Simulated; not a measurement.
## CuSe in the rock-salt structure: does it carry moments?

Several magnetic starts are tried on CuSe in the rock-salt structure.

Method: PBEsol with U = 6.6 eV on Cu d; plane waves, collinear spin, no spin–orbit coupling.

**1. Set-up**

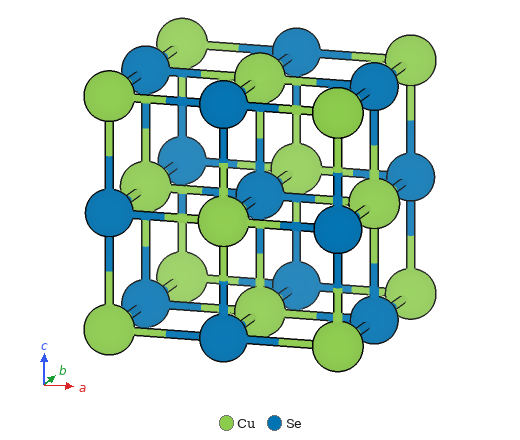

Start, viewed slightly off an axis; copper green, selenium blue. This picture shows the conventional cell, with its axes. Some periodic images of atoms are drawn too.

Coordinates:

```cif
data_structure
_symmetry_space_group_name_H-M 'P 1'
_symmetry_Int_Tables_number 1
_cell_length_a 3.6669
_cell_length_b 3.6669
_cell_length_c 3.6669
_cell_angle_alpha 60.000
_cell_angle_beta 60.000
_cell_angle_gamma 60.000
_cell_volume 34.86
loop_
_atom_site_label
_atom_site_type_symbol
_atom_site_fract_x
_atom_site_fract_y
_atom_site_fract_z
_atom_site_occupancy
Cu1 Cu 0.00000 0.00000 0.00000 1
Se2 Se 0.50000 0.50000 0.50000 1
```

This cell was built for the study (rocksalt prototype, lattice guessed from radii), not taken from an experiment; the compound need not form in this structure.

The cell was relaxed beforehand under PBE with U = 6.9 eV on Cu d, from parallel moments.

**2. Probe run**

One run in the crystal's own cell, under PBEsol with U = 6.6 eV on Cu d, shows which elements keep a moment. Transition or f elements with 0.3 μB or more enter the spin model; moments induced on other atoms do not.

input.yaml

```yaml
crystal:
  lattice:
    - [0.0, 2.5928740734, 2.5928740734]
    - [2.5928740734, 0.0, 2.5928740734]
    - [2.5928740734, 2.5928740734, 0.0]
  atoms:
    - { symbol: Cu, position: [0.0, 0.0, 0.0], spin: 1.0 }
    - { symbol: Se, position: [0.5, 0.5, 0.5] }
magnetization:
  spin_polarized: true
kpoints:
  mp_grid: { grid: [9, 9, 9] }
hamiltonian:
  xc: pbesol
  hubbard: { sites: [{ species: Cu, l: d, u_eff: 6.6 }] }
scf:
  occupations: { method: fermi_dirac, width: 0.05 }
output:
  eigenvalues: true
```

On the command line:

```
$ dft run input.yaml --threads 1 --pin off --max-ram 3072MiB --backend cpu --events-out ev --progress --plain --runs-dir out
```

Numbers of over 12 decimals in the logs are rounded to 6 here.

The log of the run:

```text
Cu: projections on atomic orbitals take those of the free atom [Ne] 3s2 3p6 3d10 4s1, of charge +0.00 (hamiltonian.pseudopotentials.projection_atoms); the dataset's partial waves leave at most 2.0e-6 of an orbital's norm unspanned inside its sphere
Se: projections on atomic orbitals take those of the free atom [Ar] 3d10 4s2 4p4, of charge +0.00 (hamiltonian.pseudopotentials.projection_atoms); the dataset's partial waves leave at most 2.3e-6 of an orbital's norm unspanned inside its sphere
Engine: dft, aarch64-unknown-linux-gnu
Pseudopotentials: kind: paw
Pseudopotential: Cu, paw, valence charge 19, recommended cutoff 420 eV (normal), Cu.paw
Pseudopotential: Se, paw, valence charge 16, recommended cutoff 420 eV (normal), Se.paw
Functional definition: PBEsol
  exchange = pbesol_x
  correlation = pbesol_c
Crystal: 2 atoms, lattice volume = 34.864 Å³
Basis set: ecut = 420 eV, 701 PW (Γ)
Bands: 22, of which v1, the nominal top of the filled ones, is band 18 counted from 1 (17 counted from 0)
Symmetry: 48 space group operations
Space group: Fm-3m (ITA 225), of the structure as read, at distance tolerance 3.3e-5 Å
Magnetic group: BNS 225.116 (UNI 1618), of the structure as read, at distance tolerance 3.3e-5 Å
k-points: 35 of 729
Non-local potential: Cu, projectors of the file, l = 0: 3, l = 1: 2, l = 2: 3, l = 3: 1
Non-local potential: Se, projectors of the file, l = 0: 2, l = 1: 2, l = 2: 3, l = 3: 1
PAW form: soft (Blöchl's): semilocal exchange-correlation on the pseudo side does not see the compensation charge
PAW frozen core: Cu, regenerated for the run's functional, and the local potential with it (the file was generated under x = pbe(κ = 0.804, μ = 0.219515), c = pbe(β = 0.066725))
PAW frozen core: Se, regenerated for the run's functional, and the local potential with it (the file was generated under x = pbe(κ = 0.804, μ = 0.219515), c = pbe(β = 0.066725))
PAW one-centre angular grid: Cu, 590 points (default); XC on 64 Gauss nodes
PAW one-centre angular grid: Se, 590 points (default); XC on 64 Gauss nodes
Initial density: superposition of atomic densities (chi_scale 0.1, normalization cell)
Starting moments: Σ|m| = 1 μB on 1 of 2 sites
Initial wavefunctions: pseudopotential atomic-orbital guess
Functional: x = pbesol(κ = 0.804, μ = 0.123457), c = pbesol(β = 0.046)
SCF iter   1: F=—  HF=-12012.446871 eV  |F-HF|=—  |Δ(HF+E_count)|=         —  Δρ=1.10e-1 (↑1.10e-1 ↓1.51e-2)  dr2=2.82e0  dr2_m=1.14e0  M=0.309 μB ∫|m|=0.329 μB  β_m=0.30  ethr=3.10e-3  ⟨swp⟩=5.1  Hψ=6436  notcnv=0
preconditioner: auto → Kerker (q_TF=auto, 2.730 Å⁻¹)  [metal: Δε(μ)=0.009 eV  Ē_g=10.917 eV  σ=0.050 eV  W_gap=0.04  n_scr=14 (ndim 8)  ℏωp=25.9 eV  f_vac=0.000  D(μ)=1.53/eV (n_scr^D=14)]
[...]
SCF iter  13: F=-12012.272568 eV  HF=-12012.272568 eV  |F-HF|=2.76e-8  |Δ(HF+E_count)|=   6.47e-7  Δρ=1.09e-5 (↑1.09e-5 ↓1.04e-5)  dr2=4.60e-8  dr2_m=1.43e-8  M=0.000 μB ∫|m|=0.000 μB  β_m=0.92  ethr=1.49e-10  ⟨swp⟩=1.2  Hψ=4709  notcnv=0
iter 14 did not close the SCF: its close was put off for a magnetic moment that had not settled (scf_convergence_deferred on its scf_iter line)
SCF iter  14: F=-12012.272568 eV  HF=-12012.272568 eV  |F-HF|=1.06e-8  |Δ(HF+E_count)|=   5.66e-8  Δρ=2.54e-6 (↑1.94e-6 ↓2.54e-6)  dr2=2.97e-9  dr2_m=2.02e-10  M=0.000 μB ∫|m|=0.000 μB  β_m=0.76  ethr=1.31e-10  ⟨swp⟩=1.1  Hψ=4308  notcnv=0
SCF iter  15: F=-12012.272568 eV  HF=-12012.272568 eV  |F-HF|=1.82e-12  |Δ(HF+E_count)|=   4.74e-9  Δρ=3.03e-7 (↑2.97e-7 ↓3.03e-7)  dr2=3.80e-11  dr2_m=1.83e-11  M=-0.000 μB ∫|m|=0.000 μB  ethr=8.49e-12  ⟨swp⟩=1.6  Hψ=4379  notcnv=0
SCF 1 converged in 15 iterations: F = -12012.272568 eV  dr2 = 3.80e-11
[...]
WARN: the starting moments were not kept: the SCF closed with an absolute magnetisation of 6.4e-6 μB, where they sum to 1 μB in size (1 site). That is at most 0.1 of that sum. Measured as dr2_m measures the in/out step, that magnetisation stands 1.2e-11 eV from none, at or under the dr2_threshold of 1.0e-7 eV: it is no larger than a step whose dr2_m would equal this threshold. The system may hold no moment; this SCF  [...]
SCF converged after 15 iterations
Magnetization: -0.0000 μB (17.5000 up, 17.5000 down)
Absolute magnetization: 0.0000 μB (∫|ρ↑−ρ↓|, with the PAW one-centre terms)
Spin contamination: 0.0000 ħ² per cell (⟨S²⟩ above its minimum at these occupations)
Per-site moments (μB) at R_I (Å): [(-8.062611102127403e-7, 1.069561), (-2.8457234423549884e-6, 1.069561)]
Free energy (F): -12012.272568 eV
Harris-Foulkes:  -12012.272568 eV  (|F-HF|=1.82e-12)
Internal energy: -12012.260366 eV  (E = F + TS)
E sigma→0 (E₀):  -12012.266467 eV
Entropy (-TS):   -0.012201 eV (-6.101 meV/atom)
Fermi energy:    11.073973 eV
--- Per-component energies (eV) ---
  E_band       = -802.515482
  E_kinetic    = 418.148403
  E_local      = -6865.365939  (includes V_loc(G=0)·N_el)
  E_nonlocal   = -186.513602
  E_hartree    = 3163.743716
  E_xc         = -190.020436
  E_vxc        = -210.447917  (∫ρ·V_xc dr)
  E_hubbard    = 0.597751  (on-site DFT+U / exact-exchange correction)
  E_vhub       = -31.183648  (the Hubbard potential's part of the band-sum identity)
  E_paw        = -3506.627626  (= ΣΔE_a)
  E_vpaw       = -254.639612  (= ΣTr[D̂ρ^β])
  E_aug_tail   = -0.000358  (compensation charges beyond the density's cutoff)
  E_ewald      = -4847.436927
  E_core_change = 1.214653  (= ΣΔE_core)
  E_smearing   = -0.012201  (= −TS)
  E_closure    = -0.000000  (closes the sum)
  Σ components = -12012.272568   (vs F -12012.272568, Δ=0.00e0)
--- Band table (eV; the first three rows and the last of 70) ---
  k-point 0 ↑: bands = [... 14 lower, 6.6761, 10.9449, 10.9449, 10.9449, 13.9884, 21.0160, 21.0160, 21.0160]
  k-point 1 ↑: bands = [... 14 lower, 6.6099, 9.9156, 11.0732, 11.0732, 14.9653, 20.0119, 20.9048, 20.9048]
  k-point 2 ↑: bands = [... 14 lower, 6.6236, 8.4601, 11.3912, 11.3912, 15.9695, 19.4742, 19.6589, 19.6589]
  k-point 34 ↓: bands = [... 14 lower, 7.2468, 7.9082, 8.1871, 9.0830, 15.9329, 18.6784, 19.6449, 21.0889]
Occupation matrices written to <dir>
```

The job ended after 6.5 s (1 thread of Arm Neoverse V1, shared host; peak memory 0.33 GiB).

No atom keeps a moment above 0.05 μB.

The run ends non-magnetic; no element reaches 0.3 μB.

**3. Parallel start**

The parallel start is run again with a narrower occupation width, which is kinder to small moments.

input.yaml, as its differences from that of step 2:

```diff
@@ -16,3 +16,3 @@
 scf:
-  occupations: { method: fermi_dirac, width: 0.05 }
+  occupations: { method: fermi_dirac, width: 0.04 }
 output:
```

The log of the run:

```text
[...]
Crystal: 2 atoms, lattice volume = 34.864 Å³
Basis set: ecut = 420 eV, 701 PW (Γ)
Bands: 22, of which v1, the nominal top of the filled ones, is band 18 counted from 1 (17 counted from 0)
Symmetry: 48 space group operations
[...]
k-points: 35 of 729
[...]
Starting moments: Σ|m| = 1 μB on 1 of 2 sites
[...]
SCF iter   1: F=—  HF=-12012.444669 eV  |F-HF|=—  |Δ(HF+E_count)|=         —  Δρ=1.10e-1 (↑1.10e-1 ↓1.51e-2)  dr2=2.82e0  dr2_m=1.14e0  M=0.306 μB ∫|m|=0.327 μB  β_m=0.30  ethr=3.10e-3  ⟨swp⟩=5.2  Hψ=6525  notcnv=0
[...]
SCF iter  16: F=-12012.270240 eV  HF=-12012.270240 eV  |F-HF|=1.82e-12  |Δ(HF+E_count)|=  1.00e-10  Δρ=1.31e-7 (↑1.24e-7 ↓1.31e-7)  dr2=2.41e-11  dr2_m=8.05e-13  M=0.000 μB ∫|m|=0.000 μB  ethr=1.00e-12  ⟨swp⟩=1.7  Hψ=4221  notcnv=0
SCF 1 converged in 16 iterations: F = -12012.270240 eV  dr2 = 2.41e-11
[...]
SCF converged after 16 iterations
Magnetization: 0.0000 μB (17.5000 up, 17.5000 down)
Absolute magnetization: 0.0000 μB (∫|ρ↑−ρ↓|, with the PAW one-centre terms)
[...]
Per-site moments (μB) at R_I (Å): [(1.823670886270183e-7, 1.069561), (-6.92731820120226e-8, 1.069561)]
Free energy (F): -12012.270240 eV
[...]
Internal energy: -12012.261346 eV  (E = F + TS)
E sigma→0 (E₀):  -12012.265793 eV
Entropy (-TS):   -0.008894 eV (-4.447 meV/atom)
Fermi energy:    11.070499 eV
[...]
--- Band table (eV; the first three rows and the last of 70) ---
  k-point 0 ↑: bands = [... 14 lower, 6.6770, 10.9444, 10.9444, 10.9444, 13.9883, 21.0160, 21.0160, 21.0160]
  k-point 1 ↑: bands = [... 14 lower, 6.6107, 9.9153, 11.0728, 11.0728, 14.9651, 20.0119, 20.9048, 20.9048]
  k-point 2 ↑: bands = [... 14 lower, 6.6246, 8.4601, 11.3909, 11.3909, 15.9694, 19.4741, 19.6589, 19.6589]
  k-point 34 ↓: bands = [... 14 lower, 7.2476, 7.9086, 8.1872, 9.0831, 15.9328, 18.6784, 19.6448, 21.0887]
Occupation matrices written to <dir>
```

Wall time 6.3 s (1 thread); peak memory 0.33 GiB.

No atom keeps a moment above 0.05 μB.

The run ends non-magnetic.

**4. Compensated q=(0,0,1/2) +− start**

Some crystals lose a parallel moment but keep an opposed one, so this pattern is tried.

input.yaml, the sections that differ from step 3:

```yaml
crystal:
  lattice:
    - [0.0, 2.5928740734, 2.5928740734]
    - [2.5928740734, 0.0, 2.5928740734]
    - [5.1857481468, 5.1857481468, 0.0]
  atoms:
    - { symbol: Cu, position: [0.0, 0.0, 0.0], spin: 1.0 }
    - { symbol: Cu, position: [0.0, 0.0, 0.5], spin: -1.0 }
    - { symbol: Se, position: [0.5, 0.5, 0.25] }
    - { symbol: Se, position: [0.5, 0.5, 0.75] }
kpoints:
  mp_grid: { grid: [10, 10, 5] }
output:
  eigenvalues: true
  write_density: true
  write_potential: true
  elf: true
  volumetric_format: npy
# magnetization, hamiltonian, scf: as in step 3
```

The log of the run:

```text
[...]
Crystal: 4 atoms, lattice volume = 69.728 Å³
Basis set: ecut = 420 eV, 1401 PW (Γ)
Bands: 44, of which v1, the nominal top of the filled ones, is band 35 counted from 1 (34 counted from 0)
Symmetry: 12 space group operations
[...]
k-points: 58 of 500
[...]
Starting moments: Σ|m| = 2 μB on 2 of 4 sites
[...]
k-point 1 ↑: bands = [... 31 lower, 10.0724, 11.0537, 11.0537, 11.9398, 11.9398, 14.8259, 15.5156, 17.8692, ... 5 higher]
  k-point 2 ↑: bands = [... 31 lower, 8.7135, 11.3214, 11.3214, 11.6542, 11.6542, 15.8694, 15.9106, 18.7265, ... 5 higher]
  k-point 57 ↓: bands = [... 31 lower, 8.0181, 8.4021, 8.4067, 9.2778, 11.2219, 15.3822, 16.1134, 18.2871, ... 5 higher]
Occupation matrices written to <dir>
[key lines of the parts left out:]
SCF converged after 15 iterations
Magnetization: 0.0000 μB (35.0000 up, 35.0000 down)
Free energy (F): -24024.572854 eV
Fermi energy:    11.134094 eV
```

Wall time 21 s (1 thread); peak memory 0.54 GiB.

No atom keeps a moment above 0.05 μB.

The run ends non-magnetic.

**5. Compensated q=(0,1/2,1/2) +− start**

Some crystals lose a parallel moment but keep an opposed one, so this pattern is tried.

This run holds the same structure in another cell (b 3.667 → 7.334 Å, c 7.334 → 6.351 Å, α 60.0 → 30.0°, β 60.0 → 54.7°).

input.yaml, the sections that differ from step 4:

```yaml
crystal:
  lattice:
    - [0.0, 2.5928740734, 2.5928740734]
    - [5.1857481468, 0.0, 5.1857481468]
    - [5.1857481468, 2.5928740734, 2.5928740734]
  atoms:
    - { symbol: Cu, position: [0.0, 0.0, 0.0], spin: 1.0 }
    - { symbol: Cu, position: [0.0, 0.5, 0.0], spin: -1.0 }
    - { symbol: Se, position: [0.5, 0.0, 0.5] }
    - { symbol: Se, position: [0.5, 0.5, 0.5] }
kpoints:
  mp_grid: { grid: [9, 9, 9] }
output:
  eigenvalues: true
# magnetization, hamiltonian, scf: as in step 4
```

The log of the run:

```text
[...]
Crystal: 4 atoms, lattice volume = 69.728 Å³
Basis set: ecut = 420 eV, 1393 PW (Γ)
Bands: 44, of which v1, the nominal top of the filled ones, is band 35 counted from 1 (34 counted from 0)
Symmetry: 16 space group operations
[...]
k-points: 75 of 729
[...]
Starting moments: Σ|m| = 2 μB on 2 of 4 sites
[...]
k-point 1 ↑: bands = [... 31 lower, 8.6718, 9.2545, 9.9138, 11.0693, 11.0726, 12.9861, 14.9642, 17.7152, ... 5 higher]
  k-point 2 ↑: bands = [... 31 lower, 8.4599, 9.2736, 10.0934, 11.3881, 11.3909, 14.3296, 15.9686, 18.5596, ... 5 higher]
  k-point 74 ↓: bands = [... 31 lower, 7.9105, 8.0415, 8.1867, 9.0834, 9.2008, 15.8072, 15.9327, 18.6799, ... 5 higher]
Occupation matrices written to <dir>
[key lines of the parts left out:]
SCF converged after 15 iterations
Magnetization: 0.0000 μB (35.0000 up, 35.0000 down)
Free energy (F): -24024.553968 eV
Fermi energy:    11.048610 eV
```

Run time: 25 s. Hardware: 1 thread; peak memory 0.63 GiB.

No atom keeps a moment above 0.05 μB.

The run ends non-magnetic.

**6. Results**

| Property | Result |
| --- | --- |
| start “parallel +” | non-magnetic |
| start “compensated q=(0,0,1/2) +−” | non-magnetic |
| start “compensated q=(0,1/2,1/2) +−” | non-magnetic |

In words: CuSe in the rock-salt structure keeps no moment at this level from any start that finished. In an undistorted cell degenerate orbitals stay equally filled, which can quench a moment that a distorted cell would keep. The cell was built from a prototype and relaxed; a distortion that needs a larger cell, or another structure that the compound may prefer, is not captured.

[Logs and program files are shortened in this print: banners, set-up blocks, solver, clock and traceback lines can be left out without a mark of their own.]

[Logs are printed without paths, hosts, clocks, repeated set-up lines and the standing remarks that a program may print on its own settings, such as how far it seeks lower states.]

[Hosts, paths, dates, database ids (printed as entryN), source tags and the programs' standing remarks are cut or masked in the printed files.]

[Where a cell is said to come from a database of computed structures, the database is the Materials Project.]
